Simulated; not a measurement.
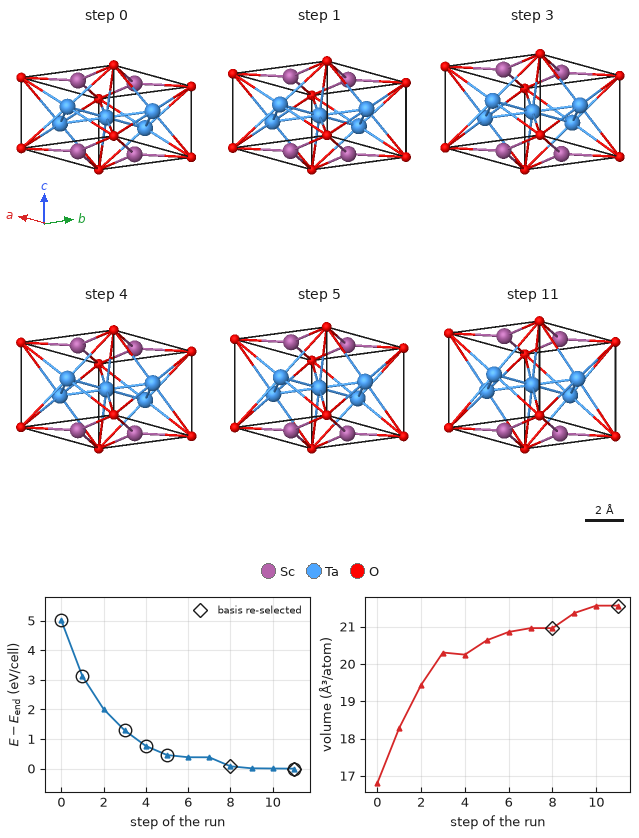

Frames of a relaxation of a crystal of Sc2Ta3O (a generated structure, set up in P6/mmm) (coarse preliminary run), marked on the history of the run. The picture is a ball-and-stick view of the cell of the calculation, seen from a free direction.

The calculation used DFT PBE, scalar-relativistic, plane waves, PAW.

Input file:
```yaml
crystal:
  lattice:
    - [5.35087294, 0.0, 0.0]
    - [-2.67543647, 4.6339919, 0.0]
    - [0.0, 0.0, 4.06459112]
  atoms:
    - { symbol: Sc, position: [0.66666667, 0.33333333, 0.0] }
    - { symbol: Sc, position: [0.33333333, 0.66666667, 0.0] }
    - { symbol: Ta, position: [0.5, 0.5, 0.5] }
    - { symbol: Ta, position: [0.5, 0.0, 0.5] }
    - { symbol: Ta, position: [0.0, 0.5, 0.5] }
    - { symbol: O, position: [0.0, 0.0, 0.0] }
basis:
  ecutwfc: 420
kpoints:
  mp_grid: { grid: [6, 6, 4] }
hamiltonian:
  xc: pbe
scf:
  occupations: { method: gaussian, width: 0.1 }
  lower_state_search: "off"
output:
  forces: true
  stress: true
  eigenvalues: true
relax:
  adjacent_minimum: "off"
  f_tol: 0.04
  max_steps: 70
  cell: { stress_tol: 0.4 }
```

Run as
```bash
dft run input.yaml --threads 1 --pin off --max-ram 2560MiB --backend cpu --events-out ev --progress --plain --runs-dir out
```

Describe the path.

No atom moves by more than 0.005 Å relative to the cell. The volume changes by +28.4 %, with a = b 5.351 → 5.247 Å (−1.9 %), c 4.065 → 5.426 Å (+33.5 %). Among the contacts that change: Sc1–Ta3 2.553 → 3.107 Å, Ta3–O6 3.360 → 3.774 Å, Sc1–Sc2 3.089 → 3.029 Å, Sc1–O6 3.089 → 3.029 Å. The space group stays P6/mmm (No. 191). Over 9 accepted moves (11 points after the start) the energy falls by 5.007 eV per cell of the calculation. All forces vanish by symmetry, so only the cell relaxes. Pressure: 34.04 GPa at the start and −0.14 GPa at the end. At 2 points the geometry stayed and the basis and grid were re-selected for the new cell (energy shift of 0.303 eV per cell of the calculation at most each time). The run took 2.1 min on 1 thread of Intel(R) Xeon(R) Processor @ 2.70GHz (shared host), peak memory 0.47 GiB. Energy changes below include the shifts from bases selected anew. From step 0 to 1: volume +8.8 %, energy −1.889 eV per cell of the calculation. From step 1 to 3: volume +11.1 %, energy −1.828 eV per cell of the calculation. From step 3 to 4: volume −0.3 %, energy −0.525 eV per cell of the calculation. From step 4 to 5: volume +1.9 %, energy −0.306 eV per cell of the calculation. From step 5 to 11: volume +4.5 %, energy −0.459 eV per cell of the calculation.

| step | E − E(0), meV/atom | pressure, GPa | volume, Å³/atom | note |
| --- | --- | --- | --- | --- |
| 0 | 0.00 | 34.04 | 16.798 |  |
| 1 | -314.83 | 20.01 | 18.278 |  |
| 2 | -499.16 | 11.32 | 19.436 |  |
| 3 | -619.47 | 5.72 | 20.307 |  |
| 4 | -706.95 | 5.11 | 20.250 |  |
| 5 | -757.98 | 2.21 | 20.635 |  |
| 6 | -770.34 | 0.27 | 20.858 |  |
| 7 | -770.74 | -0.10 | 20.961 |  |
| 8 | -821.32 | 2.20 | 20.961 | same geometry, new basis |
| 9 | -832.60 | 0.54 | 21.366 |  |
| 10 | -833.75 | -0.16 | 21.564 |  |
| 11 | -834.49 | -0.14 | 21.564 | same geometry, new basis |

Limits of the set-up: the k-point mesh may be coarse for a cell with partly filled bands.
